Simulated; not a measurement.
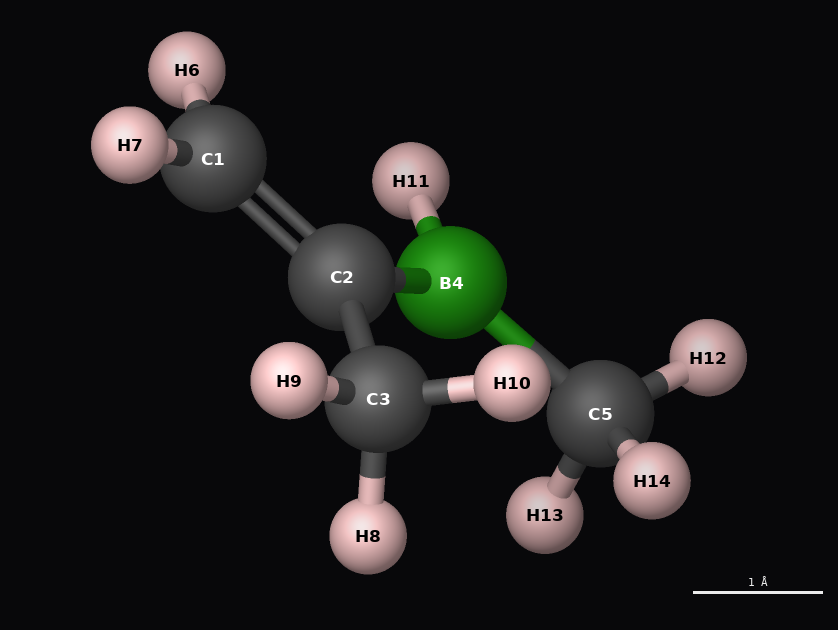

The view is orthographic, and the bar gives the scale. The computed structure is the end point of a PBE-D4/def2-SVP optimisation. No frequency run is at hand to confirm it as a minimum.

Write Cartesian coordinates in Å in the frame of the picture: x to the right, y up, z towards the viewer, origin at the mean of the atomic positions.

```xyz
14
C4H9B
C   -1.55   1.31   0.39
C   -0.56   0.39   0.32
C   -0.27  -0.56   1.46
B    0.29   0.35  -1.00
C    1.45  -0.67  -1.26
H   -1.76   1.99  -0.45
H   -2.20   1.41   1.29
H   -0.35  -1.62   1.13
H   -0.96  -0.41   2.32
H    0.77  -0.43   1.83
H   -0.02   1.13  -1.88
H    2.29  -0.24  -1.85
H    1.02  -1.46  -1.93
H    1.85  -1.19  -0.37
```

Run time: the calculation behind this (14 atoms in its input) took 20 s of wall time on 4 threads of Arm Neoverse V2. The host was shared, and the program was a development build.
